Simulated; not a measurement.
# Mg/AlN/Zr, plane by plane

A film of AlN between Mg and Zr, with empty space beyond the electrodes. The atoms were relaxed with PBE.

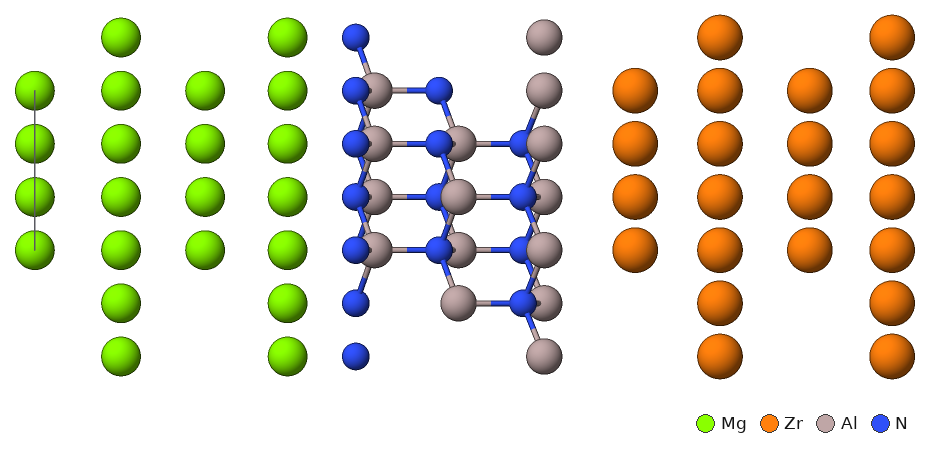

AlN has the zinc-blende structure here. Left to right the picture shows four planes of Mg, six planes that each hold Al or N, and four planes of Zr. From its first to its last plane the AlN film measures 5.66 Å. Next to it the electrodes' nearest planes stand 2.05 Å away on the left and 2.73 Å on the right. To share one net in the plane, the materials are stretched (+) or compressed (−) along the interface: AlN by +2.5 % and Zr by −1.2 %.

| plane | atoms | distance to the next (Å) |
| --- | --- | --- |
| 1 | 1 Mg | 2.59 |
| 2 | 1 Mg | 2.52 |
| 3 | 1 Mg | 2.47 |
| 4 | 1 Mg | 2.05 |
| 5 | 1 N | 0.56 |
| 6 | 1 Al | 1.94 |
| 7 | 1 N | 0.58 |
| 8 | 1 Al | 1.93 |
| 9 | 1 N | 0.64 |
| 10 | 1 Al | 2.73 |
| 11 | 1 Zr | 2.54 |
| 12 | 1 Zr | 2.70 |
| 13 | 1 Zr | 2.47 |
| 14 | 1 Zr |  |

Measured cost: 29 s on 4 threads of Arm Neoverse V1, shared host (relaxation of atoms, PBE, Mg4Zr4Al3N3, 14 atoms, k-mesh 8×8×1, cutoff 420 eV).
